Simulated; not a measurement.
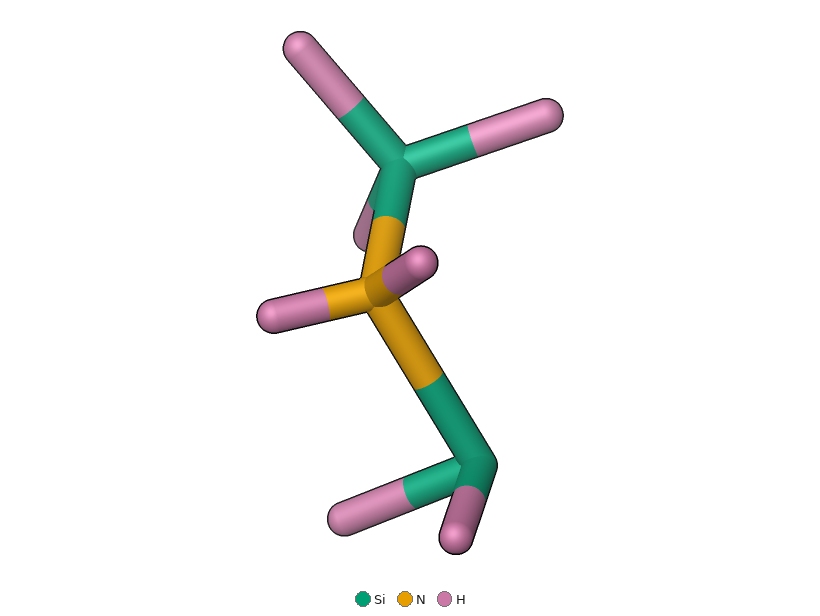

Computed geometry: PBE0-D4/def2-TZVP optimisation. No frequency run is at hand to confirm it as a minimum. Level of theory: RKS B3LYP-D4/def2-TZVPP.

### Give the dispersion correction at this level.

−33.9 kJ/mol.

Cost: a run of the B3LYP-D4/def2-TZVPP calculation behind this (10 atoms in its input) needed 3.4 s of wall time on 2 threads of Arm Neoverse V1. The host was shared with other jobs. The program was a development build.
